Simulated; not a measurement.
**Geometry relaxation of AlZrH4ClO2F2**

- system: AlZrH4ClO2F2
- method: RHF/def2-SVP

The input holds or restrains some coordinates. It belongs to a series of runs on one base structure; here: pulled along the bonds that form and break, towards end B. Figures and captions count atoms from 1; the log counts them from 0 in places.

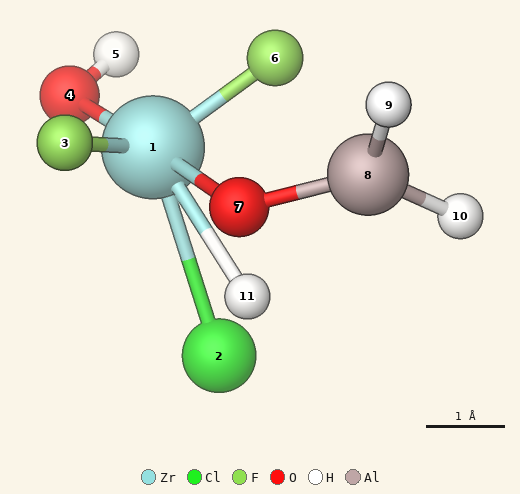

Fig. 1: The structure as given in the input (ball-and-stick view, seen at a tilt; atoms are numbered from 1 in the order of the input). Sticks mark near contacts. Bond lengths as drawn: Al–H 1.56 Å, Al–O 1.78 Å, Cl–Zr 2.87 Å, F–Zr 1.98 Å, H–O 1.01 Å, H–Zr 2.55 Å and O–Zr 2.07 to 2.37 Å.

### Input
```yaml
crystal:
  periodic: [false, false, false]
  atoms:
    - { symbol: Zr, position_ang: [0.0, 0.0, 0.0] }
    - { symbol: Cl, position_ang: [0.0, 0.0, 2.87] }
    - { symbol: F, position_ang: [1.8671, 0.0, -0.6593] }
    - { symbol: O, position_ang: [-0.975, 1.6891, -0.6893] }
    - { symbol: H, position_ang: [-1.9328, 1.4584, -0.9117] }
    - { symbol: F, position_ang: [-0.9326, -1.6157, -0.6593] }
    - { symbol: O, position_ang: [1.237, -1.8784, 0.7473] }
    - { symbol: Al, position_ang: [0.633, -3.5525, 0.777] }
    - { symbol: H, position_ang: [1.2297, -4.6144, -0.1976] }
    - { symbol: H, position_ang: [-0.4931, -3.9578, 1.7776] }
    - { symbol: H, position_ang: [0.8649, -1.3134, 2.002] }
basis:
  gaussian: { orbitals: def2-SVP }
hamiltonian:
  xc: hf
relax:
  f_tol: 0.15
  max_steps: 25
  restrain:
    - { distance: [0, 6], at: 2.07, k: 30.0 }
    - { distance: [10, 1], at: 1.37, k: 30.0 }
    - { distance: [0, 1], at: 3.72, k: 30.0 }
    - { distance: [10, 6], at: 2.21, k: 30.0 }
```

Hardware: 4 threads of Arm Neoverse V2, 24 GiB of memory available, shared host.

Launched with:
```bash
dft run input.yaml --threads 4 --pin off --max-ram 5120MiB --backend cpu --events-out ev --progress --plain --runs-dir out
```

### What the program printed
```
The last accepted step is kept in [file] (removed where the run ends without a failure and the disk answers)
Engine: dft, aarch64-unknown-linux-gnu
Functional definition: HF
  exchange = exact_x
  correlation = 0
1460 factors; integrals over basis functions are off by at most 3.2e-4 eV
mean field evaluation 1: about -29884.7864 eV, gradient 7.0e1 eV
mean field evaluation 2: about -29884.9128 eV, gradient 7.0e1 eV
mean field evaluation 4: about -29894.8174 eV, gradient 3.4e0 eV
mean field evaluation 8: about -29894.9039 eV, gradient 2.1e-1 eV
mean field -29894.90431323 eV, -1098.6174700172 hartree, gradient 2.4e-5 eV, S^2 0.000000; 0 other end points of the search recorded, 0 dependent functions left out
the calculation of the forces begins
reference -29894.90431323 eV, -1098.6174700172 hartree; 40, 40 occupied and 103, 103 virtual orbitals, 1460 factors
relax step   1: F+E_penalty+E_count = -29894.90431323 eV  Δ(F+E_penalty+E_count) = +0.000e0 eV  max|allowed force component| = 5.151e0 eV/Å  E_restraint = 24.14537033 eV  max|allowed force component, restraints' pulls added| = 2.349e1 eV/Å  Δτ_max = 0.0000 Å  (42 SCF iters, accepted)
  distance Zr 0 - O 6 = 2.3700 Å
  distance H 10 - Cl 1 = 1.7962 Å
  distance Zr 0 - Cl 1 = 2.8700 Å
  distance H 10 - O 6 = 1.4255 Å
these checks for a lower state are left out or cut short: starts, cluster_reference, orbital_swaps, neighbouring_geometries, increment
1460 factors; integrals over basis functions are off by at most 3.1e-4 eV
mean field evaluation 16: about -29894.2062 eV, gradient 1.3e0 eV
mean field -29894.48559841 eV, -1098.6020825313 hartree, gradient 1.4e-5 eV, S^2 0.000000; 0 other end points of the search recorded, 0 dependent functions left out
[... from here on the field's lines of each further geometry are left out, up to the last ...]
relax step   2: F+E_penalty+E_count = -29894.48559841 eV  Δ(F+E_penalty+E_count) = +4.187e-1 eV  max|allowed force component| = 3.027e0 eV/Å  E_restraint = 9.96279278 eV  max|allowed force component, restraints' pulls added| = 1.782e1 eV/Å  Δτ_max = 0.1936 Å  (46 SCF iters, accepted)
relax step   3: F+E_penalty+E_count = -29894.81080785 eV  Δ(F+E_penalty+E_count) = -3.252e-1 eV  max|allowed force component| = 2.585e0 eV/Å  E_restraint = 2.87227662 eV  max|allowed force component, restraints' pulls added| = 8.902e0 eV/Å  Δτ_max = 0.1948 Å  (40 SCF iters, accepted)
relax step   4: F+E_penalty+E_count = -29895.86420057 eV  Δ(F+E_penalty+E_count) = -1.053e0 eV  max|allowed force component| = 2.080e0 eV/Å  E_restraint = 0.23708617 eV  max|allowed force component, restraints' pulls added| = 3.287e0 eV/Å  Δτ_max = 0.1945 Å  (39 SCF iters, accepted)
relax step   5: F+E_penalty+E_count = -29896.73588649 eV  Δ(F+E_penalty+E_count) = -8.717e-1 eV  max|allowed force component| = 1.286e0 eV/Å  E_restraint = 0.06446064 eV  max|allowed force component, restraints' pulls added| = 1.286e0 eV/Å  Δτ_max = 0.1948 Å  (39 SCF iters, accepted)
relax step   6: F+E_penalty+E_count = -29897.12974109 eV  Δ(F+E_penalty+E_count) = -3.939e-1 eV  max|allowed force component| = 1.296e0 eV/Å  E_restraint = 0.02932097 eV  max|allowed force component, restraints' pulls added| = 1.010e0 eV/Å  Δτ_max = 0.1949 Å  (38 SCF iters, accepted)
relax step   7: F+E_penalty+E_count = -29897.41488040 eV  Δ(F+E_penalty+E_count) = -2.851e-1 eV  max|allowed force component| = 1.274e0 eV/Å  E_restraint = 0.04287890 eV  max|allowed force component, restraints' pulls added| = 5.659e-1 eV/Å  Δτ_max = 0.1950 Å  (39 SCF iters, accepted)
relax step   8: F+E_penalty+E_count = -29897.62132770 eV  Δ(F+E_penalty+E_count) = -2.064e-1 eV  max|allowed force component| = 1.288e0 eV/Å  E_restraint = 0.04826734 eV  max|allowed force component, restraints' pulls added| = 4.187e-1 eV/Å  Δτ_max = 0.1999 Å  (38 SCF iters, accepted)
relax step   9: F+E_penalty+E_count = -29897.78258449 eV  Δ(F+E_penalty+E_count) = -1.613e-1 eV  max|allowed force component| = 1.221e0 eV/Å  E_restraint = 0.06124825 eV  max|allowed force component, restraints' pulls added| = 3.227e-1 eV/Å  Δτ_max = 0.1949 Å  (38 SCF iters, accepted)
relax step  10: F+E_penalty+E_count = -29897.90420196 eV  Δ(F+E_penalty+E_count) = -1.216e-1 eV  max|allowed force component| = 1.347e0 eV/Å  E_restraint = 0.06108951 eV  max|allowed force component, restraints' pulls added| = 3.716e-1 eV/Å  Δτ_max = 0.2000 Å  (38 SCF iters, accepted)
relax step  11: F+E_penalty+E_count = -29897.98517070 eV  Δ(F+E_penalty+E_count) = -8.097e-2 eV  max|allowed force component| = 1.460e0 eV/Å  E_restraint = 0.05543124 eV  max|allowed force component, restraints' pulls added| = 3.217e-1 eV/Å  Δτ_max = 0.2000 Å  (37 SCF iters, accepted)
relax step  12: F+E_penalty+E_count = -29898.02673454 eV  Δ(F+E_penalty+E_count) = -4.156e-2 eV  max|allowed force component| = 2.038e0 eV/Å  E_restraint = 0.03653710 eV  max|allowed force component, restraints' pulls added| = 1.497e0 eV/Å  Δτ_max = 0.1912 Å  (37 SCF iters, accepted)
relax step  13: F+E_penalty+E_count = -29898.08421781 eV  Δ(F+E_penalty+E_count) = -5.748e-2 eV  max|allowed force component| = 1.808e0 eV/Å  E_restraint = 0.03725321 eV  max|allowed force component, restraints' pulls added| = 1.063e0 eV/Å  Δτ_max = 0.1962 Å  (38 SCF iters, accepted)
relax step  14: F+E_penalty+E_count = -29898.08891269 eV  Δ(F+E_penalty+E_count) = -4.695e-3 eV  max|allowed force component| = 2.049e0 eV/Å  E_restraint = 0.03665150 eV  max|allowed force component, restraints' pulls added| = 1.557e0 eV/Å  Δτ_max = 0.1945 Å  (38 SCF iters, accepted)
relax step  15: F+E_penalty+E_count = -29898.15726574 eV  Δ(F+E_penalty+E_count) = -6.835e-2 eV  max|allowed force component| = 1.541e0 eV/Å  E_restraint = 0.05374546 eV  max|allowed force component, restraints' pulls added| = 5.413e-1 eV/Å  Δτ_max = 0.1224 Å  (37 SCF iters, accepted)
the calculation of the forces begins
reference -29898.18699236 eV, -1098.7381062503 hartree; 40, 40 occupied and 103, 103 virtual orbitals, 1460 factors
relax step  16: F+E_penalty+E_count = -29898.18699236 eV  Δ(F+E_penalty+E_count) = -2.973e-2 eV  max|allowed force component| = 1.219e0 eV/Å  E_restraint = 0.06830050 eV  max|allowed force component, restraints' pulls added| = 9.575e-2 eV/Å  Δτ_max = 0.1941 Å  (37 SCF iters, accepted)
  distance Zr 0 - O 6 = 2.0230 Å
  distance H 10 - Cl 1 = 1.3216 Å
  distance Zr 0 - Cl 1 = 3.7200 Å
  distance H 10 - O 6 = 2.2098 Å
1460 factors; integrals over basis functions are off by at most 1.0e-3 eV
mean field evaluation 160: about -29889.2264 eV, gradient 6.9e1 eV
```

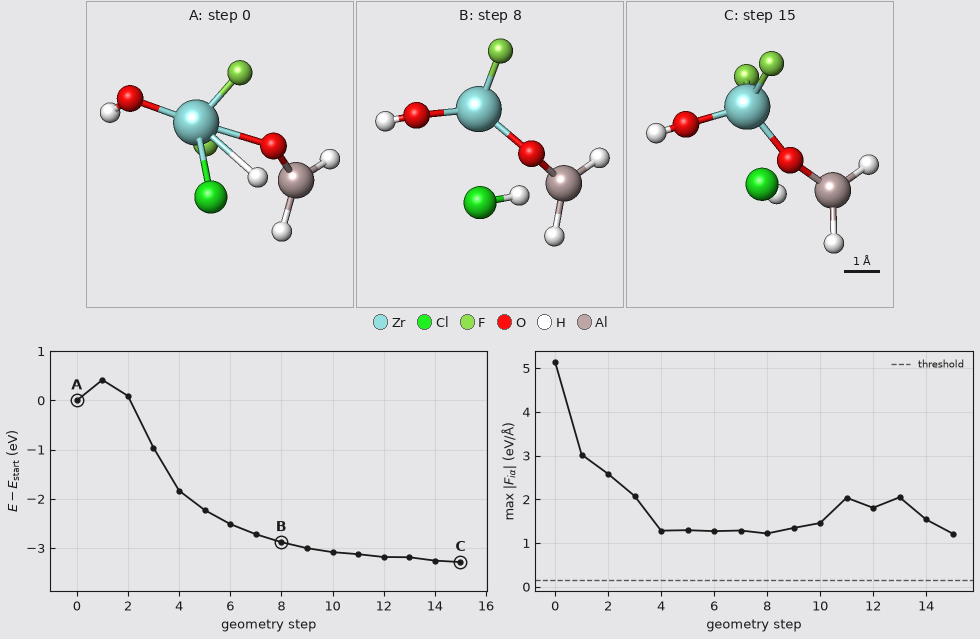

Fig. 2: Frames of the restrained relaxation (ball-and-stick view, seen at a tilt) above the curves, on which the letters mark them (the first geometry is step 0 here and step 1 in the log).

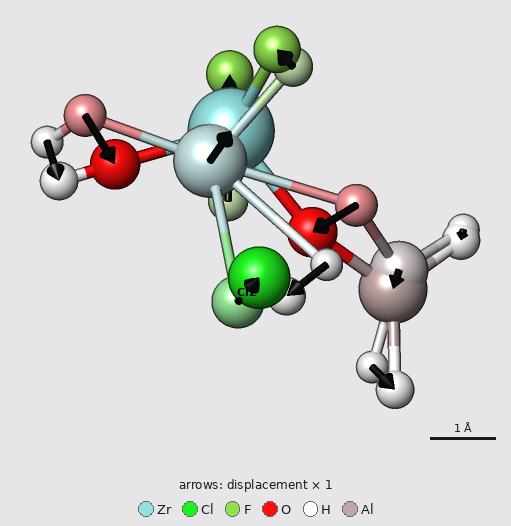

Fig. 3: Start (faint) and end (solid) with the displacements as black arrows, at true length (ball-and-stick view, seen at a tilt). The two geometries are laid on each other by the best rigid fit. The largest move after the best rigid fit is that of F6, 2.01 Å. By element the largest moves are F 2.01 Å, O 1.02 Å, H 0.85 Å, Zr 0.80 Å, Cl 0.72 Å, Al 0.32 Å. Among the contacts that change: Zr1–Cl2 2.870 → 3.720 Å, Zr1–H11 2.546 → 3.185 Å, Cl2–H11 1.796 → 1.322 Å, Zr1–O7 2.370 → 2.023 Å. New bonds form: Cl2–H11 (1.80 → 1.32 Å). Bonds break: Zr1–Cl2 (2.87 → 3.72 Å). Among the angles that change: Zr1–O4–H5 109.5° → 175.8°, O4–Zr1–O7 176.6° → 113.4°, F3–Zr1–O7 67.2° → 111.0°. Over 15 geometry steps the energy falls by 3.283 eV. Largest force component: 5.2 eV/Å at the start, 1.2 eV/Å at the end. (Atoms are counted from 1 in the order of the input.)

```
mean field -29898.18699236 eV, -1098.7381062503 hartree, gradient 1.3e-5 eV, S^2 0.000000; 1 other end points of the search recorded, 0 dependent functions left out
the calculation of the forces begins
reference -29898.18699236 eV, -1098.7381062503 hartree; 40, 40 occupied and 103, 103 virtual orbitals, 1460 factors
Total energy: -29898.18699236 eV, -1098.7381062503 hartree
Atom 0 at     0.172466    -0.403848    -0.677233 Å, force     0.057314    -1.096046     0.807231 eV/Å
Atom 1 at     0.785967     0.292949     2.925062 Å, force    -0.415166    -1.214663    -0.485852 eV/Å
Atom 2 at     1.890253     0.430142    -0.823576 Å, force    -0.016986     0.008571     0.019683 eV/Å
Atom 3 at    -1.224023     0.827340    -0.249592 Å, force     0.043562    -0.039983     0.001950 eV/Å
Atom 4 at    -1.867846     1.463616     0.004468 Å, force    -0.015600     0.015778     0.014867 eV/Å
Atom 5 at    -0.224565    -1.136119    -2.400073 Å, force     0.002607     0.008202     0.016612 eV/Å
Atom 6 at     0.246507    -1.999784     0.563786 Å, force    -0.050245     1.124667    -0.885114 eV/Å
Atom 7 at     0.397134    -3.652430     0.954083 Å, force    -0.031827     0.016889     0.095753 eV/Å
Atom 8 at     1.118394    -4.620579    -0.051799 Å, force    -0.010115    -0.019357    -0.011999 eV/Å
Atom 9 at    -0.186982    -4.105196     2.347787 Å, force     0.032226    -0.023190    -0.039890 eV/Å
Atom 10 at     0.390894    -0.880790     2.463786 Å, force     0.404231     1.219131     0.466759 eV/Å
Dipole moment:    -0.465474    -0.084237     0.266182 e Å
```

### Trajectory as extended XYZ (Å, eV, eV/Å), 10 of the 16 frames kept, from step=1 to step=16
```
11
Properties=species:S:1:pos:R:3:forces:R:3 step=1 energy=-29894.90431
Zr    0.0000    0.0000    0.0000    2.9903  -1.5114  -0.2645
Cl    0.0000    0.0000    2.8700    0.2153  -0.4256  -2.1608
F     1.8671    0.0000   -0.6593   -2.5495   1.5447   0.0019
O    -0.9750    1.6891   -0.6893   -1.7357  -3.5306   0.4198
H    -1.9328    1.4584   -0.9117    2.5603   1.1990   0.4405
F    -0.9326   -1.6157   -0.6593   -0.0875   1.7109   0.2102
O     1.2370   -1.8784    0.7473   -2.9741   1.1595   5.1506
Al    0.6330   -3.5525    0.7770    0.3870   1.1178  -0.5436
H     1.2297   -4.6144   -0.1976    0.1693  -0.0282  -0.1227
H    -0.4931   -3.9578    1.7776   -0.1070   0.1033   0.2770
H     0.8649   -1.3134    2.0020    1.1315  -1.3395  -3.4083
11
Properties=species:S:1:pos:R:3:forces:R:3 step=3 energy=-29894.81081
Zr    0.1040   -0.1248   -0.2697    0.7241  -1.0389   1.9450
Cl    0.0776   -0.1215    3.1131    1.2446  -1.8462  -2.2251
F     1.8772    0.0467   -0.6984    1.4837   1.8856  -1.5804
O    -0.9774    1.6101   -0.6802    0.1163  -2.5846   0.2912
H    -1.9054    1.4779   -0.9062    0.7630   0.6180   0.2040
F    -0.9664   -1.6121   -0.6864   -1.7711  -0.2248  -1.1927
O     1.1676   -1.8618    0.5389   -2.2166   0.0374   1.9395
Al    0.6403   -3.5259    0.7601    0.3600   1.4421  -0.8247
H     1.2335   -4.6164   -0.1993    0.1371  -0.1352   0.0008
H    -0.4913   -3.9529    1.7820    0.1286   0.1897   0.1695
H     0.7383   -1.1039    2.3027   -0.9697   1.6570   1.2730
11
Properties=species:S:1:pos:R:3:forces:R:3 step=4 energy=-29895.86420
Zr    0.1551   -0.2117   -0.3663    0.5445  -0.6202   1.4956
Cl    0.1003   -0.1529    3.2450    0.3995  -0.5598  -0.9369
F     1.9355    0.1378   -0.7804    0.9009   1.2584  -1.2111
O    -0.9496    1.5066   -0.6681   -0.1250  -2.0796   0.1357
H    -1.8863    1.4934   -0.8973    0.9401   0.3901   0.3229
F    -1.0577   -1.6189   -0.7628   -1.2563  -0.1696  -1.1167
O     1.0935   -1.8491    0.4975   -1.4218   0.5852   1.0950
Al    0.6328   -3.4983    0.7220   -0.1215   0.4060  -0.3796
H     1.2425   -4.6218   -0.1981    0.1288   0.0320  -0.0077
H    -0.4763   -3.9394    1.7850    0.2697   0.2653   0.0010
H     0.7085   -1.0303    2.4802   -0.2590   0.4920   0.6017
11
Properties=species:S:1:pos:R:3:forces:R:3 step=6 energy=-29897.12974
Zr    0.2334   -0.3093   -0.4271    0.3992  -1.1074   0.6959
Cl    0.0475   -0.0679    3.2843    0.9822  -1.2627  -0.9014
F     1.9153    0.3120   -1.1013   -0.2527  -0.0841  -0.3420
O    -0.9004    1.2750   -0.5668   -0.8902  -0.2653   0.0686
H    -1.8076    1.5191   -0.7736    1.0103  -0.0482   0.3985
F    -1.0988   -1.5586   -1.1084    0.4832   0.2639  -0.4014
O     0.9586   -1.8547    0.6861   -0.7202   1.0998  -0.3531
Al    0.5866   -3.5268    0.7341   -0.0825   0.0864   0.0822
H     1.2713   -4.5771   -0.2226    0.0312   0.1252  -0.0013
H    -0.4727   -3.9407    1.8211    0.0049  -0.1037   0.0617
H     0.7649   -1.0557    2.7310   -0.9654   1.2962   0.6924
11
Properties=species:S:1:pos:R:3:forces:R:3 step=8 energy=-29897.62133
Zr    0.2646   -0.3655   -0.5114    0.3413  -0.9977   0.7209
Cl    0.0169    0.0517    3.1795    0.8963  -1.2131  -0.4961
F     1.8901    0.3049   -1.2764   -0.1679  -0.1409  -0.1654
O    -0.8978    1.1683   -0.3563   -0.3919  -0.1575   0.0458
H    -1.7670    1.5255   -0.4941    0.4187   0.0081   0.2489
F    -0.9292   -1.5514   -1.4650    0.3972   0.1744  -0.2065
O     0.8619   -1.8543    0.7314   -0.6120   1.0728  -0.7424
Al    0.5457   -3.5347    0.7909    0.0304  -0.0300   0.0782
H     1.2731   -4.5353   -0.1861    0.0076   0.0839   0.0159
H    -0.4829   -3.9983    1.8839   -0.0199  -0.0885   0.0596
H     0.7228   -0.9956    2.7604   -0.8999   1.2885   0.4412
11
Properties=species:S:1:pos:R:3:forces:R:3 step=9 energy=-29897.78258
Zr    0.2629   -0.3743   -0.5327    0.2719  -1.2053   0.5687
Cl    0.0273    0.0994    3.1563    0.8105  -1.1284  -0.3597
F     1.8673    0.2793   -1.3518   -0.0849  -0.0693  -0.0505
O    -0.9083    1.1287   -0.2758   -0.2884  -0.1103  -0.0137
H    -1.7509    1.5428   -0.3921    0.2404   0.0571   0.2134
F    -0.8281   -1.5297   -1.6302    0.3227   0.2442  -0.0421
O     0.7857   -1.8568    0.7446   -0.4554   0.9928  -0.7985
Al    0.5388   -3.5485    0.8266   -0.0588   0.0368   0.0110
H     1.2830   -4.5159   -0.1688    0.0334   0.0511   0.0453
H    -0.4834   -4.0396    1.9156    0.0290  -0.0893   0.0627
H     0.7039   -0.9701    2.7651   -0.8203   1.2206   0.3635
11
Properties=species:S:1:pos:R:3:forces:R:3 step=11 energy=-29897.98517
Zr    0.2330   -0.4021   -0.5767    0.0521  -1.0493   0.6387
Cl    0.2134    0.2995    3.0814    0.5320  -1.4005  -0.3587
F     1.8755    0.2802   -1.2803    0.0758   0.0138   0.0607
O    -0.9728    1.0439   -0.2168   -0.1265  -0.1768  -0.0851
H    -1.7512    1.5751   -0.2036    0.1267   0.0430   0.1310
F    -0.6289   -1.4182   -1.9580    0.1043   0.1103   0.0417
O     0.5566   -1.9136    0.7336   -0.2959   0.9221  -0.8565
Al    0.4863   -3.6180    0.8773   -0.0041   0.0807   0.0247
H     1.2824   -4.5029   -0.1531   -0.0020   0.0071   0.0341
H    -0.3851   -4.2114    2.0487    0.0479  -0.0102   0.0029
H     0.5891   -0.9170    2.7044   -0.5102   1.4598   0.3666
11
Properties=species:S:1:pos:R:3:forces:R:3 step=13 energy=-29898.08422
Zr    0.1984   -0.4327   -0.6268   -0.1896  -1.0881   0.5487
Cl    0.5263    0.4785    2.9724    0.0077  -1.8085  -0.6215
F     1.9206    0.3286   -0.9821   -0.0537  -0.0453   0.0527
O    -1.0807    0.9174   -0.1718   -0.0703  -0.1857  -0.1668
H    -1.8068    1.5037   -0.0344    0.1838  -0.0600   0.0616
F    -0.4310   -1.2665   -2.2537    0.2029   0.2229   0.4294
O     0.3331   -1.9926    0.6665   -0.1155   1.0501  -0.9875
Al    0.4174   -3.6875    0.9031    0.0133   0.1366   0.1725
H     1.2393   -4.5590   -0.1162   -0.0259   0.0082  -0.0246
H    -0.2956   -4.2900    2.1769    0.0253   0.0299  -0.0735
H     0.4771   -0.7847    2.5229    0.0221   1.7398   0.6091
11
Properties=species:S:1:pos:R:3:forces:R:3 step=14 energy=-29898.08891
Zr    0.1675   -0.4225   -0.6637    0.2766  -1.1257   0.9714
Cl    0.7032    0.4127    2.9257   -0.4514  -2.0196  -0.5632
F     1.9115    0.3309   -0.9120   -0.0451   0.0145  -0.0235
O    -1.1257    0.9003   -0.1978   -0.2603   0.0046  -0.1139
H    -1.8515    1.4766   -0.0263    0.1495  -0.0229   0.0447
F    -0.3587   -1.2416   -2.3161    0.0073   0.0740   0.0622
O     0.2850   -1.9666    0.6394   -0.0546   0.7692  -0.7950
Al    0.4497   -3.6454    0.9575   -0.2950   0.1757  -0.2526
H     1.2223   -4.5272   -0.0936    0.0819   0.0144   0.0821
H    -0.3058   -4.2533    2.2007    0.1245   0.0670   0.0528
H     0.4007   -0.8487    2.5429    0.4667   2.0488   0.5349
11
Properties=species:S:1:pos:R:3:forces:R:3 step=16 energy=-29898.18699
Zr    0.1725   -0.4038   -0.6772    0.0573  -1.0960   0.8072
Cl    0.7860    0.2929    2.9251   -0.4152  -1.2147  -0.4859
F     1.8903    0.4301   -0.8236   -0.0170   0.0086   0.0197
O    -1.2240    0.8273   -0.2496    0.0436  -0.0400   0.0019
H    -1.8678    1.4636    0.0045   -0.0156   0.0158   0.0149
F    -0.2246   -1.1361   -2.4001    0.0026   0.0082   0.0166
O     0.2465   -1.9998    0.5638   -0.0502   1.1247  -0.8851
Al    0.3971   -3.6524    0.9541   -0.0318   0.0169   0.0958
H     1.1184   -4.6206   -0.0518   -0.0101  -0.0194  -0.0120
H    -0.1870   -4.1052    2.3478    0.0322  -0.0232  -0.0399
H     0.3909   -0.8808    2.4638    0.4042   1.2191   0.4668
```

### Summary

- outcome: converged under the restraints of the input
- total energy: −29898.1870 eV
- mean-field energy: −29898.1870 eV
- largest force (length of the vector) at the end, held atoms and coordinates included: 1.432 eV/Å
- wall time: 28 s (CPU time 1.7 min)
- peak memory: 0.41 GiB
